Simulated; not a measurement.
# Infrared lines of AlH₃

AlH₃ in the cubic space group Pm3̄m, a = 3.384 Å. Zone-centre modes computed with LDA by linear response, at the computed lattice constants. Each line is drawn with a width of 12 cm⁻¹, chosen for the plot; the lines are those of transverse modes, and the longitudinal ones of polar modes lie higher.

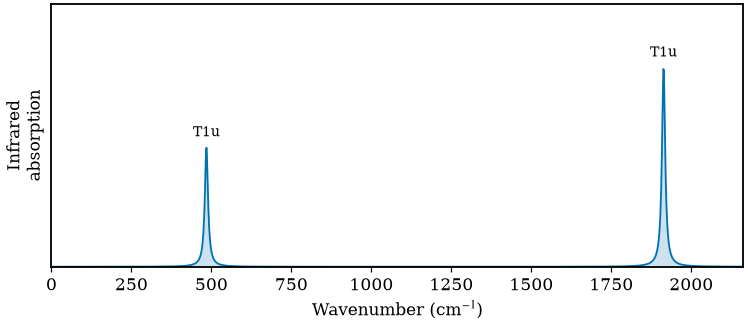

Of the 12 modes at the zone centre three are acoustic. The other 9 lie at three frequencies. The strongest infrared line is the T1u one at 1913.3 cm⁻¹. The crystal has a centre of inversion, so no mode shows in both spectra. The mode at 566 cm⁻¹ has next to no strength in either spectrum. The vibrations raise the dielectric constant from 4.13 (electrons alone) to 11.78.

The structure was drawn up for calculations; no measured crystal of this kind stands behind it.

Run time: 3.3 min on 2 threads of Arm Neoverse V1, shared host (DFPT phonons and Raman tensors, LDA, AlH3, 4 atoms, k-mesh 12×12×12, cutoff 1006.8 eV).
